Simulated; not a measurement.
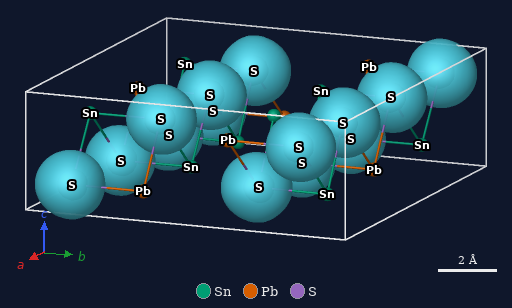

Figure 1: Sn2PbS3. Isosurface of the ELF at 0.7 (cyan), seen slightly off an axis. Only the valence region is drawn (cores and ρ < 0.01 e/Å³ removed). Sticks mark near contacts.

Space group Cmcm; a structure generated by program, which may or may not match a known phase.

Theory: DFT PBE, scalar-relativistic, plane waves, PAW.

```xyz
24
Lattice="12.4403 0.0000 0.0000 0.0000 11.9880 0.0000 0.0000 0.0000 4.1745" Properties=species:S:1:pos:R:3 pbc="T T T"
Sn    2.0591    1.5500    3.1309
Sn    8.2793    7.5440    3.1309
Sn    4.1610    7.5440    3.1309
Sn   10.3812    1.5500    3.1309
Sn    2.0591   10.4379    1.0436
Sn    8.2793    4.4439    1.0436
Sn    4.1610    4.4439    1.0436
Sn   10.3812   10.4379    1.0436
Pb    0.0000    7.5727    3.1309
Pb    6.2202    1.5787    3.1309
Pb    0.0000    4.4153    1.0436
Pb    6.2202   10.4093    1.0436
S     0.0000   10.2544    3.1309
S     6.2202    4.2604    3.1309
S     2.1183    4.1573    3.1309
S     8.3385   10.1513    3.1309
S     4.1018   10.1513    3.1309
S    10.3220    4.1573    3.1309
S     0.0000    1.7336    1.0436
S     6.2202    7.7276    1.0436
S     2.1183    7.8307    1.0436
S     8.3385    1.8367    1.0436
S     4.1018    1.8367    1.0436
S    10.3220    7.8307    1.0436
```

Where are the electrons localised?

At this value the surface marks out twelve regions wrapped around S (the valence shell of each), counted in one cell of 24 atoms. Regions shared between cells count once.

Values along some short contacts:
Sn–S (2.61 Å): the ELF peaks at about 0.85 in the valence shell of S, 0.8 Å from its nucleus, and is about 0.50 at the midpoint. Pb–S (2.68 Å): the ELF peaks at about 0.85 in the valence shell of S, 0.8 Å from its nucleus, and drops to about 0.25 between the two atoms.

Time and hardware: the PBE cell relaxation behind this (12 atoms in its input) took 14 min (wall time) on one thread of Intel Xeon at 2.5 GHz (Skylake/Cascade Lake), with a peak memory of 0.94 GiB. Command: `dft run input.yaml --threads 1 --pin off --max-ram 2560MiB --backend cpu --events-out ev --progress --plain --runs-dir out`. The host was shared, and the program was a development build.
